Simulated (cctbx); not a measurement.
# Structure factors of CaF₂: free atoms against the crystal

CaF₂, cubic, space group Fm3̄m (No. 225); a = 5.486 Å. Static structure factors of the conventional cell, from a PBE density from GPAW (a 550 eV cutoff and 6 × 6 × 6 k-points), are set against those of free spherical atoms at the same places. The geometry is the one relaxed with PBE.

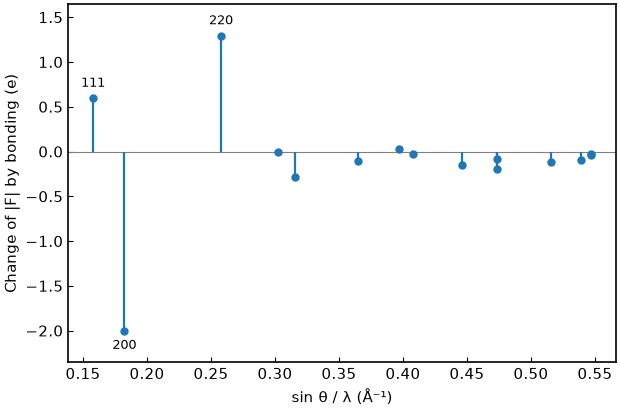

Among the reflections shown the largest change is on 200: |F| goes from 3.44 to 1.43 e, a change of −58.3 %. Past 0.36 Å⁻¹ no reflection shown changes by more than 0.19 e. The outer electrons, which bonding moves, are spread out in space, so they scatter to low angles; the compact cores rule the rest.

| reflection | d (Å) | free atoms (e) | crystal (e) | change (e) |
| --- | --- | --- | --- | --- |
| 111 | 3.167 | 62.02 | 62.62 | 0.597 |
| 200 | 2.743 | 3.44 | 1.43 | −2.005 |
| 220 | 1.940 | 96.53 | 97.83 | 1.295 |
| 311 | 1.654 | 46.65 | 46.64 | −0.002 |
| 222 | 1.584 | 6.98 | 6.70 | −0.285 |
| 400 | 1.371 | 74.54 | 74.43 | −0.108 |
| 331 | 1.259 | 38.84 | 38.87 | 0.030 |
| 420 | 1.227 | 8.71 | 8.68 | −0.027 |

Unless a measurement is named, the values are calculated.

Measured cost of this study's runs, whether or not they are used above (CaF2), on shared hosts:

| program | run | level | atoms | k-mesh | cutoff | hardware | wall time |
| --- | --- | --- | --- | --- | --- | --- | --- |
| GPAW | SCF and density | PBE | 3 | 6×6×6 | 550 eV | 4 MPI ranks of Arm Neoverse V2 | 4.7 s |
| cctbx | structure factors | – | – | – | – | 1 thread of Arm Neoverse V2 | 0.25 s |

Each time is that of one step. Some steps read the files of earlier runs, which need not all be listed here.
